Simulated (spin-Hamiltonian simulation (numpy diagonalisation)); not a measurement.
# Powder EPR of Ti³⁺ at 9.5 GHz

A spin Hamiltonian for Ti³⁺, solved numerically at 9.5 GHz and averaged over a powder, gives this EPR spectrum. It is a simulation with set parameters, not a fit to a sample.

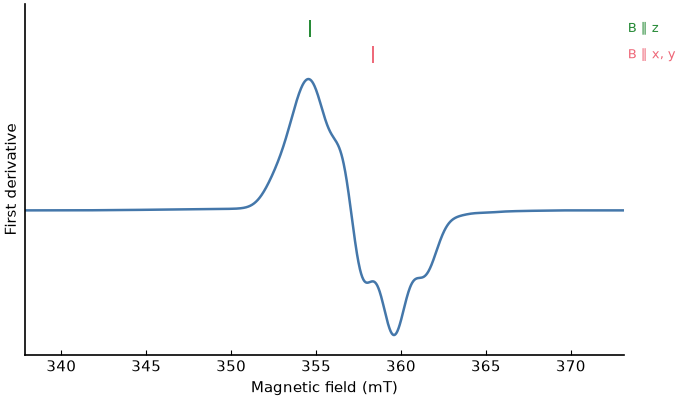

| parameter | value |
| --- | --- |
| electron spin S | 1/2 |
| g along x, y, z | 1.8940, 1.8940, 1.9138 |
| A(⁴⁷Ti) along x, y, z (MHz) | 10.5, 10.5, 84.4 |
| isotopes | natural (7.4 % ⁴⁷Ti) |
| neighbouring atoms | 3 × H, 43.5 MHz (isotropic) and a dipolar part of 8.70 MHz to ¹H |
| microwave frequency (GHz) | 9.5 |
| line width, peak to peak (mT) | 1.5 |

The marks above the curve show where single crystallites absorb with the field along the named axis, hyperfine splitting left out, without the splitting by neighbouring nuclei. Only 7.4 % of Ti atoms are ⁴⁷Ti and 5.4 % are ⁴⁹Ti; the others have no nuclear spin. The weak lines on both sides come from these two isotopes.
